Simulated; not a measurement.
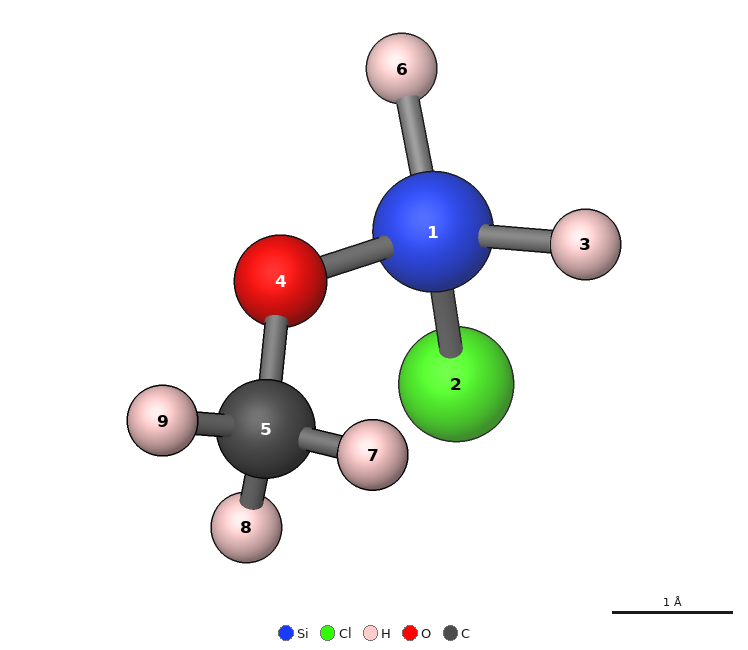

Computed geometry: PBE0-D4/def2-TZVP optimisation.

What are the angles Cl2–Si1–H3, Cl2–Si1–O4, Cl2–Si1–H6, H3–Si1–O4, O4–Si1–H6, Si1–O4–C5, O4–C5–H7, O4–C5–H8, O4–C5–H9?

```tsv
angle	degrees
Cl2–Si1–H3	106.0
Cl2–Si1–O4	111.1
Cl2–Si1–H6	108.7
H3–Si1–O4	111.2
O4–Si1–H6	106.8
Si1–O4–C5	124.4
O4–C5–H7	111.4
O4–C5–H8	110.9
O4–C5–H9	108.0
```

The PBE0-D4/def2-TZVP run behind this (9 atoms in its input) took 57 s of wall time on 4 threads (processor not recorded). The program was a development build.
